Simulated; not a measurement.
# Simulated STM of Fe(100)-(3x1)-N, hollow site, part 4 of 4

Aim: Tersoff-Hamann images and vacuum spectra of Fe(100)-(3x1)-N, hollow site.

Plane-wave DFT, PBE-D3(BJ), built-in PAW (the session's first sound run).

So far, work function, upper face (eV): step 2 (relaxation, PBE D3(BJ)) 4.08; step 3 (images and spectra, PBE D3(BJ)) 4.07; step 4 (another functional: hamiltonian.xc = "lda") 4.46; step 5 (another functional: hamiltonian.xc = "r2scan") 3.95.

**6. The same run with other settings**

This step: plane-wave DFT, PBE-D3(BJ), built-in PAW; Tersoff-Hamann images.

A run with a changed input: it repeats the earlier run that gave the images with kpoints.mp_grid.grid from [8, 20, 1] to [2, 5, 1]; its output block differs too.

Contents of input.yaml:

```yaml
crystal:
  lattice:
    - [8.61, 0.0, 0.0]
    - [0.0, 2.87, 0.0]
    - [0.0, 0.0, 23.24]
  atoms:
    - { symbol: Fe, position: [1.7e-09, 0.0, 0.3657487091], spin: 2.5 }
    - { symbol: Fe, position: [0.3333333317, 0.0, 0.3657487091], spin: 2.5 }
    - { symbol: Fe, position: [0.6666666667, 0.0, 0.3657487091], spin: 2.5 }
    - { symbol: Fe, position: [0.1666666667, 0.5, 0.4274956971], spin: 2.5 }
    - { symbol: Fe, position: [0.5000000017, 0.5, 0.4274956971], spin: 2.5 }
    - { symbol: Fe, position: [0.8333333317, 0.5, 0.4274956971], spin: 2.5 }
    - { symbol: Fe, position: [-0.0040853075, 0.0, 0.4905012781], spin: 2.5 }
    - { symbol: Fe, position: [0.3374186408, 0.0, 0.4905012781], spin: 2.5 }
    - { symbol: Fe, position: [0.6666666667, 0.0, 0.4908933112], spin: 2.5 }
    - { symbol: Fe, position: [0.1666666667, 0.5, 0.5443807609], spin: 2.5 }
    - { symbol: Fe, position: [0.4989654716, 0.5, 0.553394527], spin: 2.5 }
    - { symbol: Fe, position: [0.8343678618, 0.5, 0.553394527], spin: 2.5 }
    - { symbol: Fe, position: [0.015490984, 0.0, 0.612013303], spin: 2.5 }
    - { symbol: Fe, position: [0.3178423494, 0.0, 0.612013303], spin: 2.5 }
    - { symbol: Fe, position: [0.6666666667, 0.0, 0.6115390385], spin: 2.5 }
    - { symbol: "N", position: [0.1666666667, 0.5, 0.6248981204] }
magnetization:
  spin_polarized: true
kpoints:
  mp_grid: { grid: [2, 5, 1] }
hamiltonian:
  xc: pbe
  dispersion: d3bj
scf:
  occupations: { method: fermi_dirac, width: 0.05 }
  convergence: { dr2_threshold: 1.0e-09 }
  n_extra_bands: 31
efield:
  axis: 3
  dipole_correction: true
  ramp_position: 0.97
  ramp_width: 0.06
output:
  band_densities: [{ e_range: [-1.0, 0] }, { e_range: [0, 1.0] }]
  write_potential: true
  write_density: true
  volumetric_format: npy
```

Started as:

```console
> dft run input.yaml --threads 8 --pin off --max-ram 12288MiB --backend cpu --events-out ev --progress --plain --runs-dir out
```

Numbers of over 12 decimals in the logs are rounded to 6 here.

The log of the run:

```text
[...]
Crystal: 16 atoms, lattice volume = 574.277 Å³
Basis set: ecut = 420 eV, 11221 PW (Γ)
Bands: 154, of which v1, the nominal top of the filled ones, is band 123 counted from 1 (122 counted from 0)
Symmetry: 4 space group operations
k-points: 6 of 10
[...]
Starting moments: Σ|m| = 37.5 μB on 15 of 16 sites
[...]
SCF iter   1: F=—  HF=-67588.243579 eV  |F-HF|=—  |Δ(HF+E_count)|=         —  Δρ=5.72e-2 (↑3.55e-2 ↓5.72e-2)  dr2=4.28e1  dr2_m=8.31e0  M=38.792 μB ∫|m|=39.190 μB  β_m=1.00  ethr=3.10e-3  p=-0.000 e·Å  D=-3.69e-6 V/Å  ΔV_dip=0.00 eV  dr2_dipole=7.90e-1  V_vac-E_F(+/−)=7.22/7.22 eV  ⟨swp⟩=7.9  Hψ=8958  notcnv=0  defer=5
[...]
SCF iter  18: F=-67589.009083 eV  HF=-67589.009083 eV  |F-HF|=6.40e-10  |Δ(HF+E_count)|=  2.91e-10  Δρ=2.32e-7 (↑2.18e-7 ↓2.32e-7)  dr2=9.12e-10  dr2_m=9.83e-12  M=38.707 μB ∫|m|=40.597 μB  ethr=1.00e-12  p=-0.027 e·Å  D=-8.63e-3 V/Å  ΔV_dip=0.20 eV  dr2_dipole=2.23e-11  V_vac-E_F(+/−)=4.08/3.88 eV  ⟨swp⟩=9.8  Hψ=7319  notcnv=0
[...]
SCF 1 converged in 18 iterations: F = -67589.009083 eV  dr2 = 9.12e-10
[...]
SCF converged after 18 iterations
Magnetization: 38.7069 μB (141.8534 up, 103.1466 down)
Absolute magnetization: 40.5986 μB (∫|ρ↑−ρ↓|, with the PAW one-centre terms)
[...]
Per-site moments (μB) at R_I (Å): [(2.990935, 1.025266), (2.990935, 1.025266), (2.992848, 1.025266), (2.473015, 1.025266), (2.448692, 1.024028), (2.448692, 1.024028), (2.522086, 0.992450), (2.522086, 0.992450), (2.610126, 1.031574), (1.791028, 0.771880), (2.446761, 1.007889), (2.446761, 1.007889), (2.221672, 0.808659), (2.221672, 0.808659), (2.967922, 1.007889), (-0.073564, 0.771880)]
Free energy (F): -67589.009083 eV
[...]
Internal energy: -67588.893662 eV  (E = F + TS)
E sigma→0 (E₀):  -67588.951372 eV
Entropy (-TS):   -0.115422 eV (-7.214 meV/atom)
Fermi energy:    3.037950 eV
Dipole field:    D = -0.008636 V/Å  (p = -0.027409 e·Å, saw-weighted, corrected)
Work function:   Φ+ = 4.0789 eV   Φ− = 3.8781 eV
[...]
--- Band table (eV; the first three rows and the last of 12) ---
  k-point 0 ↑: bands = [... 119 lower, 1.5249, 1.5551, 1.5797, 1.5873, 1.5877, 1.6202, 1.6442, 1.6596, ... 27 higher]
  k-point 1 ↑: bands = [... 119 lower, 1.5216, 1.6177, 1.6200, 1.6992, 1.7484, 1.7667, 1.7973, 1.7981, ... 27 higher]
  k-point 2 ↑: bands = [... 119 lower, 1.7037, 1.7455, 1.7601, 1.8372, 1.8578, 1.8920, 1.8996, 1.9330, ... 27 higher]
  k-point 5 ↓: bands = [... 119 lower, 4.3818, 4.4443, 4.4713, 4.4871, 4.5073, 4.5338, 4.5528, 4.7123, ... 27 higher]
--- Band densities, each state counted as filled ---
  window                                       electrons  max residual (eV)  cut levels
  e_range: [-1, 0]                 10.200000 + 11.800000             6.2e-6           0
  e_range: [0, 1]                   3.400000 + 12.000000             4.7e-6           0
```

Elapsed: 71 s, on 8 threads of Arm Neoverse V2, shared host; peak memory 3.8 GiB; 9.2 min of CPU time.

```
                                                 quantity  this run  earlier run  difference
                           work function, upper face (eV)     4.079        4.072      0.0069
                           work function, lower face (eV)     3.878        3.872      0.0064
                            dipole along the normal (e·Å)  -0.02741     -0.02735     -6.3e-5
                                        total moment (μB)     38.71        38.58        0.12
                             decay constant at -1 V (Å⁻¹)     1.108        1.112     -0.0048
               corrugation at -1 V, setpoint from 3 Å (Å)    0.2601       0.2889      -0.029
corrugation at -1 V, setpoint from 3 Å, polarised tip (Å)    0.2437       0.2704      -0.027
                             decay constant at +1 V (Å⁻¹)     1.009        1.005      0.0039
               corrugation at +1 V, setpoint from 3 Å (Å)    0.3604       0.4675       -0.11
```

What moves beyond 0.01 in its unit (for the dipole 0.5 % and 5e-5 e·Å, for corrugations under 0.1 Å a tenth of their size): corrugation at +1 V, setpoint from 3 Å (-0.107 Å), total moment (+0.124 μB), corrugation at -1 V, setpoint from 3 Å (-0.0288 Å) and corrugation at -1 V, setpoint from 3 Å, polarised tip (-0.0267 Å).

The change shows in the results, which are not taken further.

**7. The same run with other settings**

Another changed input: it repeats the earlier run that gave the images with scf.occupations.width from 0.05 removed and scf.occupations.method from fermi_dirac to tetrahedron_uncorrected; its output block differs too.

input.yaml: that of step 6 with these lines changed.

```diff
@@ -25,3 +25,3 @@
 kpoints:
-  mp_grid: { grid: [2, 5, 1] }
+  mp_grid: { grid: [8, 20, 1] }
 hamiltonian:
@@ -30,3 +30,3 @@
 scf:
-  occupations: { method: fermi_dirac, width: 0.05 }
+  occupations: { method: tetrahedron_uncorrected }
   convergence: { dr2_threshold: 1.0e-09 }
```

The log of the run:

```text
[...]
Crystal: 16 atoms, lattice volume = 574.277 Å³
Basis set: ecut = 420 eV, 11221 PW (Γ)
Bands: 154, of which v1, the nominal top of the filled ones, is band 123 counted from 1 (122 counted from 0)
Symmetry: 4 space group operations
k-points: 55 of 160
[...]
Starting moments: Σ|m| = 37.5 μB on 15 of 16 sites
[...]
SCF iter   1: F=—  HF=-67595.707887 eV  |F-HF|=—  |Δ(HF+E_count)|=         —  Δρ=7.36e-2 (↑2.64e-2 ↓7.36e-2)  dr2=1.44e2  dr2_m=8.20e0  M=38.506 μB ∫|m|=38.850 μB  β_m=0.30  ethr=3.10e-3  p=-0.000 e·Å  D=-3.69e-6 V/Å  ΔV_dip=0.00 eV  dr2_dipole=9.45e-1  V_vac-E_F(+/−)=8.63/8.63 eV  ⟨swp⟩=7.8  Hψ=81623  notcnv=0  defer=41
[...]
SCF iter  10: F=—  HF=-67588.570310 eV  |F-HF|=—  |Δ(HF+E_count)|=   2.46e-1  Δρ=1.49e-2 (↑1.14e-2 ↓1.49e-2)  dr2=2.43e0  dr2_m=5.94e-1  M=37.624 μB ∫|m|=39.103 μB  β_m=1.20  ethr=1.81e-3  p=-0.040 e·Å  D=-1.25e-2 V/Å  ΔV_dip=0.29 eV  dr2_dipole=2.01e-1  V_vac-E_F(+/−)=4.43/4.14 eV  ⟨swp⟩=2.1  Hψ=23572  notcnv=0  defer=767
[...]
spin-set hold released at iteration 10 (site moments contracting): the magnetisation degrees of freedom join the quasi-Newton model from the next iteration; the mixer history was flushed
SCF iter  11: F=—  HF=-67601.223234 eV  |F-HF|=—  |Δ(HF+E_count)|=    1.27e1  Δρ=1.38e-1 (↑7.43e-2 ↓1.38e-1)  dr2=9.07e2  dr2_m=2.18e1  M=29.555 μB ∫|m|=31.461 μB  β_m=1.20  ethr=9.93e-4  p=-0.378 e·Å  D=-1.19e-1 V/Å  ΔV_dip=2.77 eV  dr2_dipole=2.61e2  V_vac-E_F(+/−)=5.03/2.26 eV  ⟨swp⟩=4.3  Hψ=51549  notcnv=0  defer=723  κ⁻¹=1.0e0(r=1)
[...]
SCF iter  84: F=-67588.916395 eV  HF=-67588.916395 eV  |F-HF|=5.68e-10  |Δ(HF+E_count)|=  7.28e-10  Δρ=1.81e-7 (↑7.23e-8 ↓1.81e-7)  dr2=4.78e-10  dr2_m=3.52e-11  M=38.542 μB ∫|m|=40.419 μB  ethr=1.00e-12  p=-0.027 e·Å  D=-8.61e-3 V/Å  ΔV_dip=0.20 eV  dr2_dipole=6.63e-11  V_vac-E_F(+/−)=4.07/3.87 eV  ⟨swp⟩=2.0  Hψ=30871  notcnv=0
[...]
SCF 1 converged in 84 iterations: F = -67588.916395 eV  dr2 = 4.78e-10
[...]
SCF converged after 84 iterations
Magnetization: 38.5422 μB (141.7711 up, 103.2289 down)
Absolute magnetization: 40.4204 μB (∫|ρ↑−ρ↓|, with the PAW one-centre terms)
[...]
Per-site moments (μB) at R_I (Å): [(2.994409, 1.025266), (2.994409, 1.025266), (2.987230, 1.025266), (2.463564, 1.025266), (2.454953, 1.024028), (2.454953, 1.024028), (2.487293, 0.992450), (2.487293, 0.992450), (2.596248, 1.031574), (1.738254, 0.771880), (2.439124, 1.007889), (2.439124, 1.007889), (2.215682, 0.808659), (2.215682, 0.808659), (2.957381, 1.007889), (-0.069097, 0.771880)]
Free energy (F): -67588.916395 eV
[...]
Internal energy: -67588.916357 eV  (E = F + TS)
E sigma→0 (E₀):  -67588.916395 eV
Entropy (-TS):   -0.000038 eV (-0.002 meV/atom)
Fermi energy:    3.043434 eV
Dipole field:    D = -0.008605 V/Å  (p = -0.027311 e·Å, saw-weighted, corrected)
Work function:   Φ+ = 4.0717 eV   Φ− = 3.8717 eV
[...]
--- Band table (eV; the first three rows and the last of 110) ---
  k-point 0 ↑: bands = [... 119 lower, 1.5244, 1.5584, 1.5833, 1.5861, 1.5899, 1.6219, 1.6499, 1.6629, ... 27 higher]
  k-point 1 ↑: bands = [... 119 lower, 1.5430, 1.5545, 1.5591, 1.5736, 1.6246, 1.6604, 1.6727, 1.6889, ... 27 higher]
  k-point 2 ↑: bands = [... 119 lower, 1.5304, 1.5603, 1.6056, 1.6140, 1.6182, 1.6810, 1.6952, 1.7015, ... 27 higher]
  k-point 54 ↓: bands = [... 119 lower, 4.4796, 4.4901, 4.4913, 4.5031, 4.5695, 4.6632, 4.6959, 4.6991, ... 27 higher]
--- Band densities, each state counted as filled ---
  window                                       electrons  max residual (eV)  cut levels
  e_range: [-1, 0]                 10.168750 + 10.912500             6.2e-6           0
  e_range: [0, 1]                   3.381250 + 12.487500             5.7e-6           0
```

The job ended after 22 min (8 threads; peak memory 11 GiB; 2.9 h of CPU time).

This step gave:

* total moment: 38.54 μB
* work function, upper face: 4.072 eV
* work function, lower face: 3.872 eV
* dipole along the normal: -0.02731 e·Å
* decay constant at -1 V: 1.111 Å⁻¹
* decay constant at +1 V: 1.005 Å⁻¹
* step between the vacuum levels: 0.2000 eV

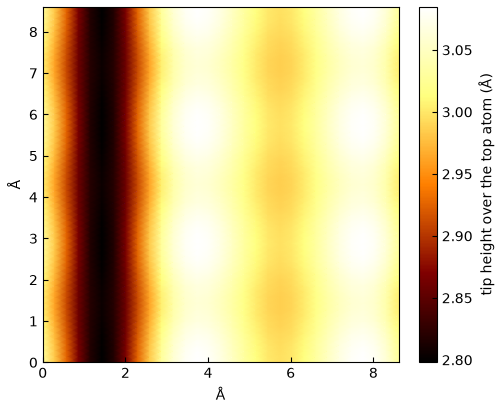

Tip height over the top atom over a1 and a2. Constant current at the density 1.129e-04 e/Å^3, sample bias -1 V. The cell is repeated, with its origin at the lower left corner.

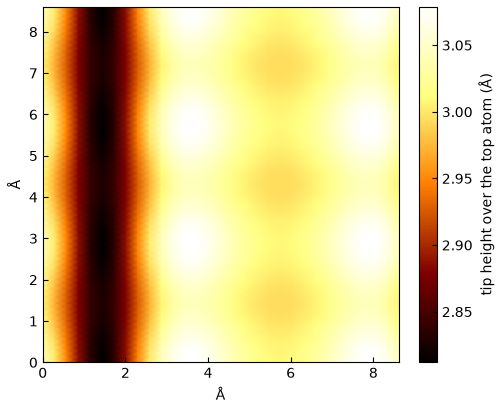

Tip height over the top atom over a1 and a2. Constant current at the density 1.130e-04 e/Å^3, sample bias -1 V, tip polarisation 0.4 along the up spin. The cell is repeated, with its origin at the lower left corner.

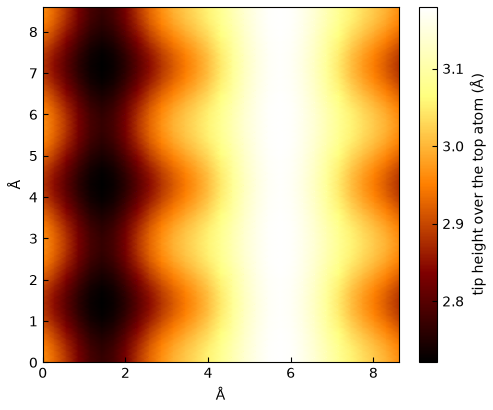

Tip height over the top atom over a1 and a2. Constant current at the density 3.816e-04 e/Å^3, sample bias +1 V. The cell is repeated, with its origin at the lower left corner.

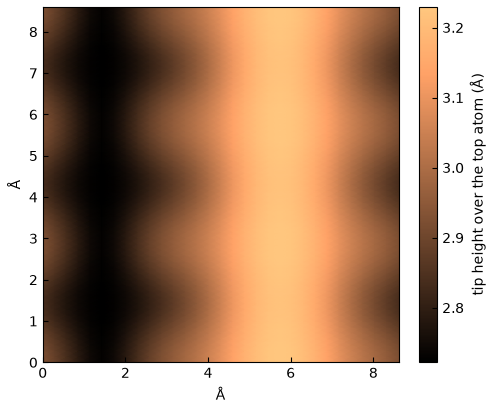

Tip height over the top atom over a1 and a2. Constant current at the density 3.337e-04 e/Å^3, sample bias +1 V, tip polarisation 0.4 along the up spin. The cell is repeated, with its origin at the lower left corner.

```
                                                 quantity  this run  earlier run  difference
                           work function, upper face (eV)     4.072        4.072     -3.4e-4
                           work function, lower face (eV)     3.872        3.872     -8.3e-5
                            dipole along the normal (e·Å)  -0.02731     -0.02735      3.5e-5
                                        total moment (μB)     38.54        38.58      -0.041
                             decay constant at -1 V (Å⁻¹)     1.111        1.112     -0.0011
               corrugation at -1 V, setpoint from 3 Å (Å)    0.2868       0.2889     -0.0021
corrugation at -1 V, setpoint from 3 Å, polarised tip (Å)    0.2689       0.2704     -0.0015
                             decay constant at +1 V (Å⁻¹)     1.005        1.005      1.3e-4
               corrugation at +1 V, setpoint from 3 Å (Å)    0.4593       0.4675     -0.0082
```

What moves beyond 0.01 in its unit (for the dipole 0.5 % and 5e-5 e·Å, for corrugations under 0.1 Å a tenth of their size): total moment (-0.0406 μB).

**8. Results**

| Quantity | Value |
| --- | --- |
| work function | 4.07 eV |
| filled states, sample bias -0.3 V, setpoint the mean density at 3 Å | corrugation 0.25 Å, highest 0.8 Å off the nearest upper atom (Fe) |
| filled states, sample bias -0.3 V, setpoint the mean density at 4.5 Å | corrugation 0.12 Å, highest 1.0 Å off the nearest upper atom (Fe) |
| filled states, sample bias -1 V, setpoint the mean density at 3 Å | corrugation 0.29 Å, highest 1.0 Å off the nearest upper atom (Fe) |
| filled states, sample bias -1 V, setpoint the mean density at 4.5 Å | corrugation 0.16 Å, highest 1.1 Å off the nearest upper atom (Fe) |
| filled states, sample bias -2 V, setpoint the mean density at 3 Å | corrugation 0.34 Å, highest 1.3 Å off the nearest upper atom (Fe) |
| filled states, sample bias -2 V, setpoint the mean density at 4.5 Å | corrugation 0.21 Å, highest 1.4 Å off the nearest upper atom (Fe) |
| empty states, sample bias +0.3 V, setpoint the mean density at 3 Å | corrugation 0.30 Å, highest 1.0 Å off the nearest upper atom (Fe) |
| empty states, sample bias +0.3 V, setpoint the mean density at 4.5 Å | corrugation 0.19 Å, highest 1.1 Å off the nearest upper atom (Fe) |
| empty states, sample bias +1 V, setpoint the mean density at 3 Å | corrugation 0.47 Å, highest over Fe |
| empty states, sample bias +1 V, setpoint the mean density at 4.5 Å | corrugation 0.48 Å, highest over Fe |
| empty states, sample bias +2 V, setpoint the mean density at 3 Å | corrugation 0.63 Å, highest over Fe |
| empty states, sample bias +2 V, setpoint the mean density at 4.5 Å | corrugation 0.52 Å, highest over Fe |

In words: The bright spots lie over a point to the side of Fe or, by bias and height, over a site between the upper atoms in the filled states and over a point to the side of Fe or, by bias and height, over a site between the upper atoms or, by bias and height, over Fe in the empty states, with corrugations from 0.12 to 0.63 Å. Between 3 and 5 Å the density falls as exp(−2κz) with κ from 0.96 to 1.17 Å⁻¹, so the current drops by a factor of 6.8 to 10 per ångström. A spin-polarised tip changes the corrugation; over all biases run the largest change is from 0.30 to 0.22 Å. The Tersoff-Hamann model takes an s-wave tip and leaves out forces between tip and sample. The in-plane cell was held at the value typed in, not relaxed. The magnetic order is the one reached from the typed start; other orders were not compared.

[Logs are printed without paths, hosts, clocks, repeated set-up lines and the standing remarks that a program may print on its own settings, such as how far it seeks lower states.]

[Hosts, paths, dates, database ids (printed as entryN), source tags and the programs' standing remarks are cut or masked in the printed files.]
